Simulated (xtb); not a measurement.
# CH3BF2 (SMILES FBCF): levels of theory compared

Wanted: a comparison of 3 runs (GFN2-xTB, GFN0-xTB, GFN1-xTB) of CH3BF2. 

The calculation is run with xtb 6.7.1.

10 further runs of the same task are left out: 10 set aside as unsound or not needed.

## (1) The system as given

The species is CH3BF2 (7 atoms), meant as a singlet with charge 0. As SMILES, `FBCF`. One bond was lengthened or shortened from a relaxed shape.

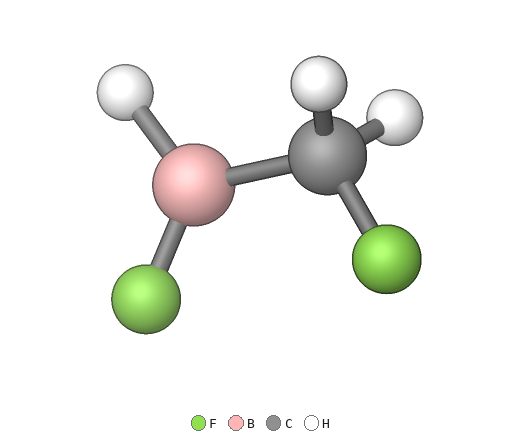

The structure, seen from a chosen angle (fluorine green, boron pink, carbon grey, hydrogen white).

## (2) Energy and forces at GFN2-xTB (run 1)

File .CHRG:

```
0
```

File .UHF:

```
0
```

File struc.tmol:

```
$coord
     -3.390735585416     -0.307103171965     -1.335514805700  f
     -1.258652085307      0.712290688703     -0.634709872383  b
      0.938778144192     -0.956431965648      0.539055715406  c
      0.400357376763     -3.502252103482      0.741936712146  f
     -0.993429023716      3.228275830482     -0.933770369961  h
      1.427158963840     -0.318384836929      2.451779806969  h
      2.668898000331     -0.825776301391     -0.594685473063  h
$end
```

Started as:

```console
$ xtb struc.tmol --gfn 2 --grad > run.log
```

Log:

```text
* xtb version 6.7.1
[...]
          :  # basis functions                  19          :
[...]
          :  # electrons                        24          :
[...]
          :  Hamiltonian                  GFN2-xTB          :
[...]
          :  net charge                          0          :
          :  unpaired electrons                  0          :
[...]
   *** convergence criteria satisfied after 11 iterations ***
[...]
         ::                     SUMMARY                     ::
         :::::::::::::::::::::::::::::::::::::::::::::::::::::
         :: total energy             -14.391031295893 Eh    ::
         :: gradient norm              0.060434586268 Eh/a0 ::
         :: HOMO-LUMO gap              4.547088902370 eV    ::
         ::.................................................::
         :: SCC energy               -14.461833635791 Eh    ::
         :: -> isotropic ES            0.044209381885 Eh    ::
         :: -> anisotropic ES          0.002117667588 Eh    ::
         :: -> anisotropic XC         -0.005271520684 Eh    ::
         :: -> dispersion             -0.002156570178 Eh    ::
         :: repulsion energy           0.070802339898 Eh    ::
         :: add. restraining           0.000000000000 Eh    ::
         :: total charge              -0.000000000000 e     ::
         :::::::::::::::::::::::::::::::::::::::::::::::::::::
[...]
        12        2.0000           -0.4354329             -11.8487 (HOMO)
        13                         -0.2683305              -7.3016 (LUMO)
[...]
     #   Z          covCN         q      C6AA      α(0)
     1   9 f        0.722    -0.205    11.293     3.968
     2   5 b        2.366     0.375    21.830     8.813
     3   6 c        3.528     0.019    21.478     6.817
     4   9 f        0.783    -0.252    11.784     4.055
     5   1 h        0.746    -0.085     5.262     3.622
     6   1 h        0.924     0.073     2.049     2.238
     7   1 h        0.924     0.074     2.047     2.237
[...]
     #   Z sym  total        # sym  WBO       # sym  WBO       # sym  WBO
 ---------------------------------------------------------------------------
     1   9 f    1.270 --     2 b    1.202
     2   5 b    3.228 --     1 f    1.202     3 c    1.012     5 h    0.944
     3   6 c    3.880 --     2 b    1.012     7 h    0.946     6 h    0.946
                             4 f    0.940
     4   9 f    0.993 --     3 c    0.940
     5   1 h    0.993 --     2 b    0.944
     6   1 h    0.995 --     3 c    0.946
     7   1 h    0.995 --     3 c    0.946
 ---------------------------------------------------------------------------
[...]
molecular dipole:
                 x           y           z       tot (Debye)
 q only:        0.525       0.835       0.074
   full:        0.575       0.851       0.091       2.622
molecular quadrupole (traceless):
[...]
          | TOTAL ENERGY              -14.391031295893 Eh   |
          | GRADIENT NORM               0.060434586268 Eh/α |
          | HOMO-LUMO GAP               4.547088902370 eV   |
           -------------------------------------------------
[...]
```

Standard error:

```text
normal termination of xtb
```

It took 0.034 s on 1 thread of Intel Xeon Platinum 8488C (Sapphire Rapids), shared host.

## (3) Energy and gradient at GFN0-xTB (run 2)

File detailed.inp:

```
$chrg 0
$spin 0
$end
```

File struc.xyz:

```xyz
7
CH3BF2
F     -1.794300    -0.162512    -0.706724
B     -0.666050     0.376928    -0.335874
C      0.496780    -0.506122     0.285256
F      0.211860    -1.853312     0.392616
H     -0.525700     1.708330    -0.494130
H      0.755220    -0.168482     1.297426
H      1.412320    -0.436982    -0.314694
```

Started as:

```console
$ xtb --grad --gfn0 --input detailed.inp -- struc.xyz | tee struc.out
```

Log (excerpt; [...] marks lines left out):

```text
* xtb version 6.7.1
[...]
          :  # basis functions                  22          :
[...]
          :  # electrons                        24          :
[...]
 Zeroth order Hamiltonian       ...        0 min,  0.000 sec ( 14.686%)
[...]
         ::                     SUMMARY                     ::
         :::::::::::::::::::::::::::::::::::::::::::::::::::::
         :: total energy             -12.878936790003 Eh    ::
         :: gradient norm              0.060032818173 Eh/a0 ::
         :: HOMO-LUMO gap              5.034340792174 eV    ::
         ::.................................................::
         :: H0 energy                -12.893849997625 Eh    ::
         :: repulsion energy           0.094662822886 Eh    ::
         :: electrostat energy        -0.044402047067 Eh    ::
         :: -> Gsolv                   0.000000000000 Eh    ::
         ::    -> Gsasa                0.000000000000 Eh    ::
         ::    -> Gshift               0.000000000000 Eh    ::
         :: dispersion energy         -0.001022922034 Eh    ::
         :: short-range corr.         -0.034324646165 Eh    ::
         :: add. restraining           0.000000000000 Eh    ::
         :: total charge               0.000000000000 e     ::
         :::::::::::::::::::::::::::::::::::::::::::::::::::::
[...]
        12        2.0000           -0.4185778             -11.3901 (HOMO)
        13                         -0.2335691              -6.3557 (LUMO)
[...]
     #   Z sym  total        # sym  WBO       # sym  WBO       # sym  WBO
 ---------------------------------------------------------------------------
     1   9 F    1.071 --     2 B    1.030
     2   5 B    2.850 --     1 F    1.030     3 C    0.939     5 H    0.835
     3   6 C    3.783 --     7 H    0.965     6 H    0.965     2 B    0.939
                             4 F    0.897
     4   9 F    0.985 --     3 C    0.897
     5   1 H    0.860 --     2 B    0.835
     6   1 H    1.012 --     3 C    0.965
     7   1 H    1.012 --     3 C    0.965
 ---------------------------------------------------------------------------
[...]
          | TOTAL ENERGY              -12.878936790003 Eh   |
          | GRADIENT NORM               0.060032818173 Eh/α |
          | HOMO-LUMO GAP               5.034340792174 eV   |
           -------------------------------------------------
[...]
```

Standard error:

```text
normal termination of xtb
```

Run time: 0.034 s. Hardware: 1 thread of Intel Xeon Platinum 8488C (Sapphire Rapids), shared host.

## (4) Energy and forces at GFN1-xTB (run 3)

File input.xyz:

```xyz
7
start
F     -1.79430    -0.16251    -0.70672
B     -0.66605     0.37693    -0.33587
C      0.49678    -0.50612     0.28526
F      0.21186    -1.85331     0.39262
H     -0.52570     1.70833    -0.49413
H      0.75522    -0.16848     1.29743
H      1.41232    -0.43698    -0.31469
```

Started as:

```console
$ xtb input.xyz --gfn 1 --grad | tee run.log
```

Log:

```text
* xtb version 6.7.1
[...]
          :  # basis functions                  22          :
[...]
          :  # electrons                        24          :
[...]
          :  Hamiltonian                  GFN1-xTB          :
[...]
          :  net charge                          0          :
          :  unpaired electrons                  0          :
[...]
   *** convergence criteria satisfied after 10 iterations ***
[...]
         ::                     SUMMARY                     ::
         :::::::::::::::::::::::::::::::::::::::::::::::::::::
         :: total energy             -15.432012501616 Eh    ::
         :: gradient norm              0.068276900855 Eh/a0 ::
         :: HOMO-LUMO gap              5.152384320786 eV    ::
         ::.................................................::
         :: SCC energy               -15.506496151787 Eh    ::
         :: -> electrostatic           0.037462007627 Eh    ::
         :: repulsion energy           0.075706796943 Eh    ::
         :: dispersion energy         -0.001223146771 Eh    ::
         :: halogen bond corr.         0.000000000000 Eh    ::
         :: add. restraining           0.000000000000 Eh    ::
         :: total charge              -0.000000000000 e     ::
         :::::::::::::::::::::::::::::::::::::::::::::::::::::
[...]
        12        2.0000           -0.4639185             -12.6239 (HOMO)
        13                         -0.2745718              -7.4715 (LUMO)
[...]
     #   Z sym  total        # sym  WBO       # sym  WBO       # sym  WBO
 ---------------------------------------------------------------------------
     1   9 F    1.209 --     2 B    1.132
     2   5 B    3.118 --     1 F    1.132     3 C    0.994     5 H    0.922
     3   6 C    3.862 --     2 B    0.994     7 H    0.954     6 H    0.954
                             4 F    0.911
     4   9 F    0.992 --     3 C    0.911
     5   1 H    0.994 --     2 B    0.922
     6   1 H    1.016 --     3 C    0.954
     7   1 H    1.016 --     3 C    0.954
 ---------------------------------------------------------------------------
[...]
          | TOTAL ENERGY              -15.432012501616 Eh   |
          | GRADIENT NORM               0.068276900855 Eh/α |
          | HOMO-LUMO GAP               5.152384320786 eV   |
           -------------------------------------------------
[...]
```

Standard error:

```text
normal termination of xtb
```

Wall time 0.038 s (1 thread of Intel Xeon Platinum 8488C (Sapphire Rapids), shared host).

## (5) The series

| run | level | energy (Eh) | dipole moment (D) | HOMO energy (eV) | LUMO energy (eV) | wall time |
| --- | --- | --- | --- | --- | --- | --- |
| 1 | GFN2-xTB | -14.391031 | 2.62 | -11.85 | -7.30 | 0.034 s |
| 2 | GFN0-xTB | -12.878937 | 2.30 | -11.39 | -6.36 | 0.034 s |
| 3 | GFN1-xTB | -15.432013 | 2.64 | -12.62 | -7.47 | 0.038 s |

## (6) What came out

```
                       quantity         value
            run 3: total energy  -15.43201 Eh
           run 3: dipole moment        2.64 D
             run 3: HOMO energy     -12.62 eV
             run 3: LUMO energy      -7.47 eV
           run 3: HOMO–LUMO gap       5.15 eV
       run 3: dispersion energy  -3.21 kJ/mol
run 3: largest force on an atom    2.459 eV/Å
```

In words: The dipole moment (its size) runs from 2.30 D (GFN0-xTB) to 2.64 D (GFN1-xTB). The HOMO–LUMO gap runs from 4.55 eV (GFN2-xTB) to 5.15 eV (GFN1-xTB). Force-field and semi-empirical energies have zeros of their own, so their totals don't compare. All runs together took 0.11 s, the longest 0.038 s.
